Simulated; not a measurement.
# Run report: Si, geometry relaxation (part 1 of 3)

- system: Si (slab, 4 atoms in the cell)
- method: DFT PBE+D3(BJ), scalar-relativistic, plane waves, PAW, no spin polarisation

The input holds or restrains some coordinates. Forces given for the steps count only the free coordinates. Figures and captions count atoms from 1; the log counts them from 0 in places.

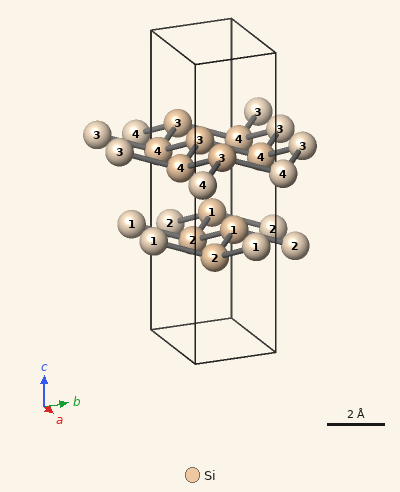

Figure 1. The structure as given in the input (ball-and-stick view of the 2 × 1 repeat of the cell, with the vacuum cut short, seen slightly off an axis; neighbours outside the cell are drawn fainter; atoms are numbered from 1 in the order of the input). An atom can appear more than once, as a periodic image.

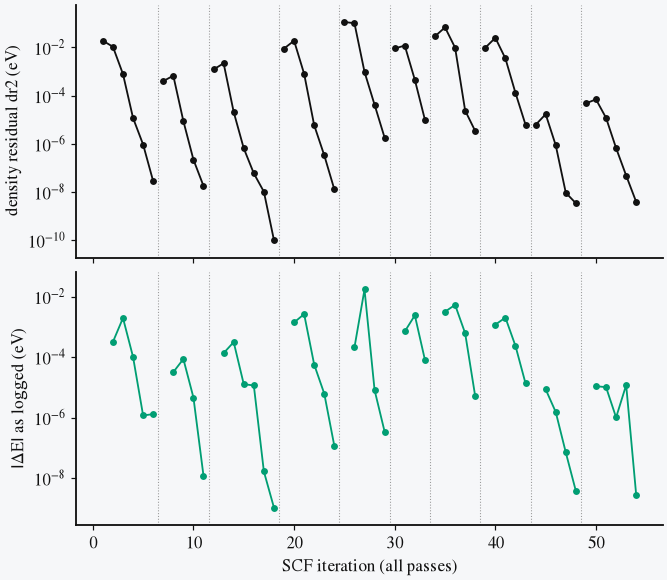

Figure 2. Convergence of the self-consistent field: density residual dr2 and size of the energy change against the SCF iteration. The dotted lines part the SCF passes of the relaxation: geometry steps, rejected trials and re-solves on a re-selected basis. The 10 passes take 4 to 7 iterations each, 54 in all.

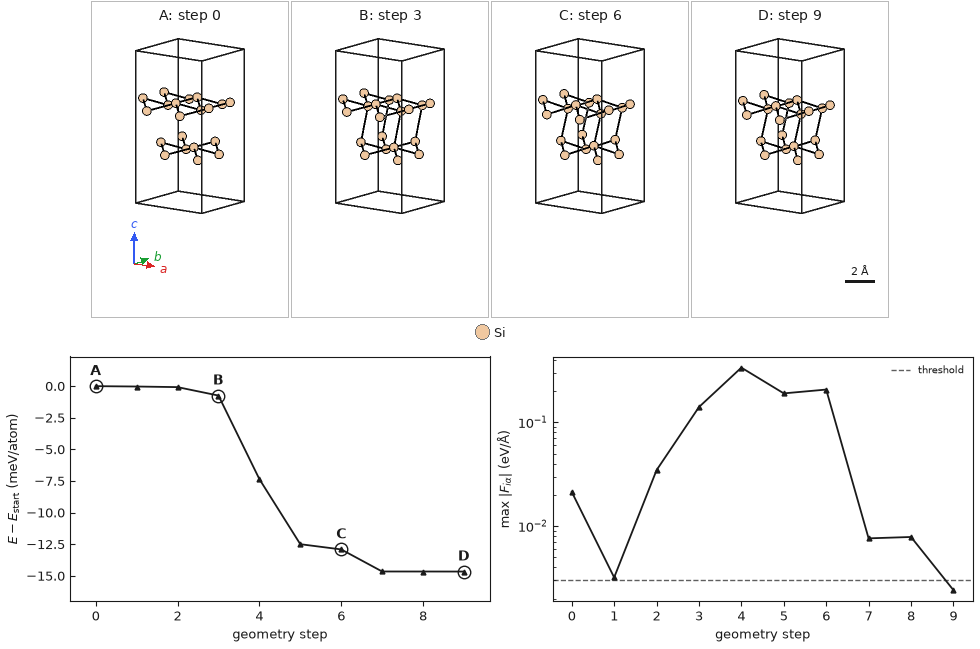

Figure 3. Frames of the restrained relaxation (ball-and-stick view of the 2 × 2 repeat of the cell, with the vacuum cut short, seen slightly off an axis) above the curves, on which the letters mark them (the first geometry is step 0 here and step 1 in the log).

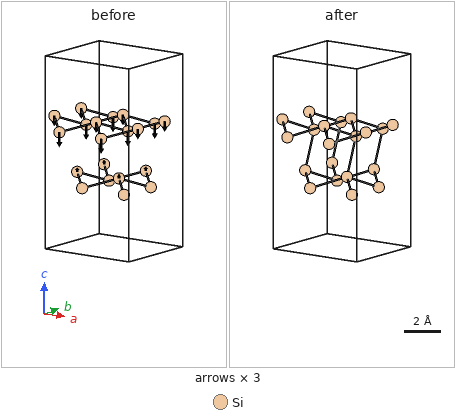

Figure 4. Before (left) and after (right) the restrained relaxation, at one scale (ball-and-stick view of the 2 × 2 repeat of the cell, with the vacuum cut short, seen slightly off an axis). The black arrows give the displacements, magnified 3 times. The atom that moves furthest is Si4 (0.28 Å). The lattice vectors keep their values. Distances before and after: Si1–Si4 2.808 → 2.486 Å, Si1–Si2 2.317 → 2.342 Å. The energy falls by 14.7 meV per atom in 9 geometry steps. Largest force component: 0.021 eV/Å at the start, 0.0024 eV/Å at the end. (Atoms are counted from 1 in the order of the input.)

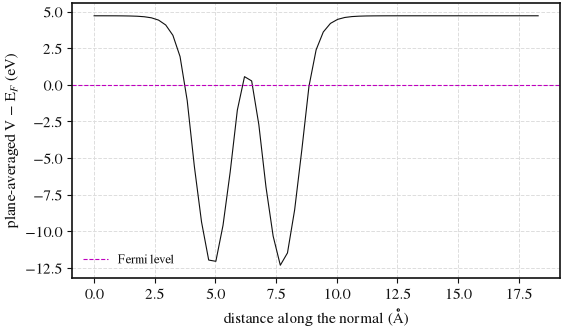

Figure 5. Plane average of the electrostatic potential energy of an electron across the cell, from the Fermi level. The vacuum level lies 4.71 eV above the Fermi level.

The input that produced these results follows, with the program's output.

Input file:
```yaml
crystal:
  lattice:
    - [3.8472023583, 0.0, 0.0]
    - [-1.9236011791, 3.3317749758, 0.0]
    - [0.0, 0.0, 18.4446971457]
  atoms:
    - { symbol: Si, position: [0.3333333333, 0.6666666667, 0.2796321839] }
    - { symbol: Si, position: [0.6666666667, 0.3333333333, 0.243972561] }
    - { symbol: Si, position: [0.0, 1.3333333333, 0.4507557659] }
    - { symbol: Si, position: [0.3333333333, 1.0, 0.4150843364] }
basis:
  ecutwfc: 420
kpoints:
  mp_grid: { grid: [9, 9, 1] }
hamiltonian:
  xc: pbe
  dispersion: d3bj
scf:
  occupations: { method: gaussian, width: 0.1 }
output:
  forces: true
  eigenvalues: true
relax:
  adjacent_minimum: "off"
  f_tol: 0.003
  max_steps: 20
  constraints: [{ site: 1 }, { sites: [0, 2, 3], fix: xy }]
efield:
  axis: 3
  dipole_correction: true
  ramp_width: 0.04
```

Command:
```bash
dft run input.yaml --threads 1 --pin off --max-ram 3072MiB --backend cpu --events-out ev --progress --plain --runs-dir out
```

The program's output:
```
Engine: dft, x86_64-unknown-linux-gnu
Pseudopotentials: kind: paw
Pseudopotential: Si, paw, valence charge 4, recommended cutoff 420 eV (normal), Si.paw
Functional definition: PBE
  parameter kappa = 0.804
  parameter beta = 0.06672455060314922
  exchange = pbe_x(kappa = kappa, mu = beta*pi^2/3)
  correlation = pbe_c(beta = beta)
Crystal: 4 atoms, lattice volume = 236.424 Å³
Basis set: ecut = 420 eV, 4621 PW (Γ), exchange–correlation on 54×54×250 points (8 copies of the dense FFT grid, shifted against one another)
Bands: 12, of which v1, the nominal top of the filled ones, is band 8 counted from 1 (7 counted from 0)
Symmetry: 1 space group operations
Space group: P1 (ITA 1), of the structure as read, at distance tolerance 6.2e-5 Å
k-points: 41 of 81 (time reversal used)
Non-local potential: Si, projectors of the file, l = 0: 2, l = 1: 2, l = 2: 2
PAW form: soft (Blöchl's): semilocal exchange-correlation on the pseudo side does not see the compensation charge
PAW one-centre angular grid: Si, 110 points (default); XC on 64 Gauss nodes
Initial density: superposition of atomic densities (neutral atoms: chi_scale 0, normalization atom), corrected by the library's trained network
Initial wavefunctions: pseudopotential atomic-orbital guess
Functional: x = pbe(κ = 0.804, μ = 0.2195149727645171), c = pbe(β = 0.06672455060314922)
SCF iter   1: F=—  HF=-2542.060160 eV  |F-HF|=—  |Δ(HF+E_count)|=         —  Δρ=1.85e-3  dr2=1.91e-2  ethr=1.77e-3  p=-0.000 e·Å  D=-1.35e-5 V/Å  ΔV_dip=0.00 eV  dr2_dipole=1.65e-8  V_vac-E_F(+/−)=4.79/4.79 eV  ⟨swp⟩=8.6  Hψ=4299  notcnv=0
efield: sawtooth ramp at fractional position 0.8274 (placed from the atoms, in the widest stretch of the axis that holds none; the zero of the levels goes with the place), width 0.0400; the density the first Hamiltonian is built on has a dipole p = -0.000 e·Å; the dipole correction subtracts the counter field D = -1.35e-5 V/Å, which shifts the + side's vacuum level by +0.00 eV against the − side's; the planar-averaged density in the ramp window peaks in size at 2.3e-5 e/Å³
preconditioner: auto → LDOS  [insulator: Δε(μ)=0.181 eV  Ē_g=7.094 eV  σ=0.100 eV  W_gap=0.80  n_scr=10 (ndim 8)  ℏωp=9.7 eV  f_vac=0.554  D(μ)=0.35/eV (n_scr^D=2)  ε∞_Penn≈2.9  β→1.0]
SCF iter   2: F=—  HF=-2542.060477 eV  |F-HF|=—  |Δ(HF+E_count)|=   3.17e-4  Δρ=1.02e-3  dr2=1.07e-2  ethr=1.19e-4  p=-0.000 e·Å  D=-1.46e-5 V/Å  ΔV_dip=0.00 eV  dr2_dipole=2.94e-10  V_vac-E_F(+/−)=4.71/4.71 eV  ⟨swp⟩=2.8  Hψ=1180  notcnv=0
SCF iter   3: F=—  HF=-2542.058525 eV  |F-HF|=—  |Δ(HF+E_count)|=   1.95e-3  Δρ=2.33e-4  dr2=7.85e-4  ethr=6.69e-5  p=-0.000 e·Å  D=-2.04e-5 V/Å  ΔV_dip=0.00 eV  dr2_dipole=4.65e-9  V_vac-E_F(+/−)=4.75/4.75 eV  ⟨swp⟩=2.0  Hψ=657  notcnv=0
SCF iter   4: F=—  HF=-2542.058424 eV  |F-HF|=—  |Δ(HF+E_count)|=   1.01e-4  Δρ=5.73e-5  dr2=1.18e-5  ethr=4.91e-6  p=-0.000 e·Å  D=-1.13e-5 V/Å  ΔV_dip=0.00 eV  dr2_dipole=2.47e-10  V_vac-E_F(+/−)=4.74/4.74 eV  ⟨swp⟩=2.0  Hψ=674  notcnv=0
SCF iter   5: F=—  HF=-2542.058423 eV  |F-HF|=—  |Δ(HF+E_count)|=   1.17e-6  Δρ=1.56e-5  dr2=9.36e-7  ethr=7.36e-8  p=-0.000 e·Å  D=-1.21e-5 V/Å  ΔV_dip=0.00 eV  dr2_dipole=5.39e-10  V_vac-E_F(+/−)=4.74/4.74 eV  ⟨swp⟩=2.0  Hψ=823  notcnv=0
SCF iter   6: F=-2542.058424 eV  HF=-2542.058424 eV  |F-HF|=7.10e-8  |Δ(HF+E_count)|=   1.30e-6  Δρ=3.41e-6  dr2=2.81e-8  ethr=1.41e-9  p=-0.000 e·Å  D=-9.20e-6 V/Å  ΔV_dip=0.00 eV  dr2_dipole=6.32e-10  V_vac-E_F(+/−)=4.74/4.74 eV  ⟨swp⟩=8.6  Hψ=3032  notcnv=0
WARN: dispersion: an atom stands within reach of a switch of its C6 between two reference coordination numbers of its element: through that C6 alone, e_disp changes by 0.025 eV or more while the distances to its neighbours run over a stretch of 0.05 Å that contains this geometry (sites counted from 0 in the run's list of atoms or, in a supercell that it derives, in that cell's: here a list of 4) — site 0 (Si): coordination number 3.502 (about 3.36 to 3.65 with every neighbour 0.05 Å farther or nearer), switch near 3.404 between the references 3.868 (weight 0.67) and 2.941 (weight 0.33), e_disp changing by some 0.03 eV; site 3 (Si): coordination number 3.502 (about 3.36 to 3.65 with every neighbour 0.05 Å farther or nearer), switch near 3.404 between the references 3.868 (weight 0.67) and 2.941 (weight 0.33), e_disp changing by some 0.03 eV; some 0.06 eV in sum. This is how the published method behaves, and the energy and the forces stay consistent. Where you compare this geometry's total energy with another's, compare their components.e_disp too, and, where the geometries are yours to choose, keep both on one side of the switch, which a site's coordination number tells: a relaxation that ends in reach of it can search the other side under relax.adjacent_minimum: search, except where no move that the cell, the constraints and the symmetry allow carries the atom there
SCF 1 converged in 6 iterations: F = -2542.058424 eV  dr2 = 2.81e-8
  greatest PAW one-centre occupation: 0.662 electrons in one spin orbital (limit 2), on the Si atom at site 2 (counted from 0), in its partial waves of l = 0
relax step   1: F+E_penalty+E_count = -2542.05842414 eV  Δ(F+E_penalty+E_count) = +0.000e0 eV  max|allowed force component| = 2.132e-2 eV/Å  Δτ_max = 0.0000 Å  (6 SCF iters, dr2 threshold 2.25e-7 eV, accepted)
Initial density: handed on by an earlier stage of this run
Initial wavefunctions: those handed on with the density
iter 1 solved again at ethr=2.15e-6 eV; its pass at ethr=3.10e-3 eV (dr2=3.45e-4 eV) is discarded
SCF iter   1: F=—  HF=-2542.058594 eV  |F-HF|=—  |Δ(HF+E_count)|=         —  Δρ=2.88e-4  dr2=4.02e-4  ethr=2.15e-6  p=-0.000 e·Å  D=-9.19e-6 V/Å  ΔV_dip=0.00 eV  dr2_dipole=6.60e-5  V_vac-E_F(+/−)=4.73/4.73 eV  ⟨swp⟩=3.0  Hψ=2333  notcnv=0
efield: sawtooth ramp at fractional position 0.8274 (handed on by an earlier solve), width 0.0400; the density the first Hamiltonian is built on has a dipole p = -0.000 e·Å; the dipole correction subtracts the counter field D = -9.19e-6 V/Å, which shifts the + side's vacuum level by +0.00 eV against the − side's; the planar-averaged density in the ramp window peaks in size at 2.3e-7 e/Å³
preconditioner: auto → LDOS  [insulator: Δε(μ)=0.166 eV  Ē_g=7.093 eV  σ=0.100 eV  W_gap=0.76  n_scr=10 (ndim 8)  ℏωp=9.7 eV  f_vac=0.550  D(μ)=0.37/eV (n_scr^D=2)  ε∞_Penn≈2.9  β→1.0]
SCF iter   2: F=—  HF=-2542.058626 eV  |F-HF|=—  |Δ(HF+E_count)|=   3.17e-5  Δρ=1.83e-4  dr2=6.74e-4  ethr=2.15e-6  p=0.001 e·Å  D=9.96e-4 V/Å  ΔV_dip=-0.02 eV  dr2_dipole=2.10e-4  V_vac-E_F(+/−)=4.72/4.74 eV  ⟨swp⟩=2.5  Hψ=823  notcnv=0
SCF iter   3: F=—  HF=-2542.058540 eV  |F-HF|=—  |Δ(HF+E_count)|=   8.61e-5  Δρ=3.22e-5  dr2=8.81e-6  ethr=2.15e-6  p=-0.000 e·Å  D=-2.66e-5 V/Å  ΔV_dip=0.00 eV  dr2_dipole=2.35e-6  V_vac-E_F(+/−)=4.73/4.73 eV  ⟨swp⟩=2.0  Hψ=653  notcnv=0
SCF iter   4: F=—  HF=-2542.058535 eV  |F-HF|=—  |Δ(HF+E_count)|=   4.60e-6  Δρ=7.98e-6  dr2=2.21e-7  ethr=5.51e-8  p=0.000 e·Å  D=1.55e-6 V/Å  ΔV_dip=-0.00 eV  dr2_dipole=1.09e-8  V_vac-E_F(+/−)=4.73/4.73 eV  ⟨swp⟩=2.7  Hψ=823  notcnv=0
SCF iter   5: F=-2542.058535 eV  HF=-2542.058535 eV  |F-HF|=1.26e-8  |Δ(HF+E_count)|=   1.19e-8  Δρ=1.41e-6  dr2=1.79e-8  ethr=1.78e-10  p=0.000 e·Å  D=3.83e-6 V/Å  ΔV_dip=-0.00 eV  dr2_dipole=5.41e-9  V_vac-E_F(+/−)=4.73/4.73 eV  ⟨swp⟩=7.5  Hψ=2792  notcnv=0
WARN: dispersion: an atom stands within reach of a switch of its C6 between two reference coordination numbers of its element: through that C6 alone, e_disp changes by 0.025 eV or more while the distances to its neighbours run over a stretch of 0.05 Å that contains this geometry (sites counted from 0 in the run's list of atoms or, in a supercell that it derives, in that cell's: here a list of 4) — site 0 (Si): coordination number 3.511 (about 3.37 to 3.66 with every neighbour 0.05 Å farther or nearer), switch near 3.404 between the references 3.868 (weight 0.69) and 2.941 (weight 0.31), e_disp changing by some 0.03 eV; site 3 (Si): coordination number 3.511 (about 3.37 to 3.66 with every neighbour 0.05 Å farther or nearer), switch near 3.404 between the references 3.868 (weight 0.69) and 2.941 (weight 0.31), e_disp changing by some 0.03 eV; some 0.06 eV in sum. This is how the published method behaves, and the energy and the forces stay consistent. Where you compare this geometry's total energy with another's, compare their components.e_disp too, and, where the geometries are yours to choose, keep both on one side of the switch, which a site's coordination number tells: a relaxation that ends in reach of it can search the other side under relax.adjacent_minimum: search, except where no move that the cell, the constraints and the symmetry allow carries the atom there
SCF 2 converged in 5 iterations: F = -2542.058535 eV  dr2 = 1.79e-8
  greatest PAW one-centre occupation: 0.662 electrons in one spin orbital (limit 2), on the Si atom at site 1 (counted from 0), in its partial waves of l = 0
relax step   2: F+E_penalty+E_count = -2542.05853499 eV  Δ(F+E_penalty+E_count) = -1.108e-4 eV  max|allowed force component| = 3.194e-3 eV/Å  Δτ_max = 0.0116 Å  (5 SCF iters, dr2 threshold 2.84e-8 eV, accepted)
```

A run of the PBE+D3(BJ) relaxation behind this (4 atoms in its input) took 2.2 min of wall time on one thread of Intel Xeon Platinum 8175M (Skylake/Cascade Lake), with a peak memory of 0.52 GiB. The host was shared, and the program was a development build.
